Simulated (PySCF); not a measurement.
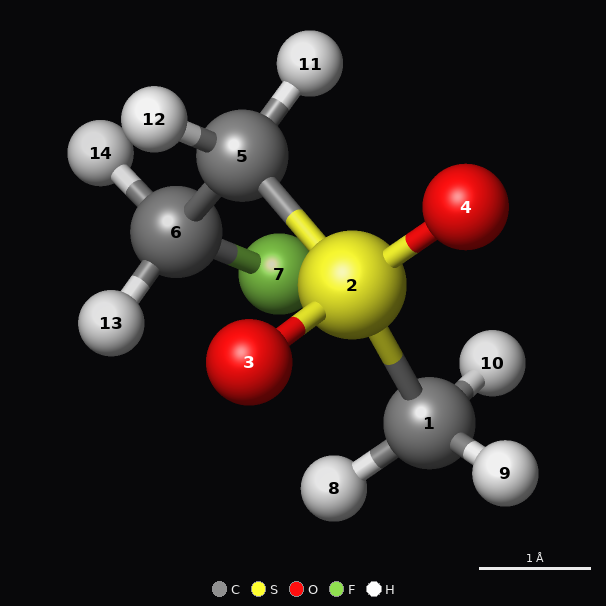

The atoms are numbered. Geometry: a frame of a GFN2-xTB molecular-dynamics simulation, not a minimum.

Give the bond lengths.

| bond | length (Å) | order |
| --- | --- | --- |
| C1–S2 | 1.815 | single |
| C1–H8 | 1.096 | single |
| C1–H9 | 1.066 | single |
| C1–H10 | 1.063 | single |
| S2–O3 | 1.436 | double |
| S2–O4 | 1.427 | double |
| S2–C5 | 1.782 | single |
| C5–C6 | 1.521 | single |
| C5–H11 | 1.068 | single |
| C5–H12 | 1.086 | single |
| C6–F7 | 1.384 | single |
| C6–H13 | 1.060 | single |
| C6–H14 | 1.132 | single |

The PBE0/pcSseg-1 NMR shielding run behind this (14 atoms in its input) took 49 s (wall time) on one thread (processor not recorded).
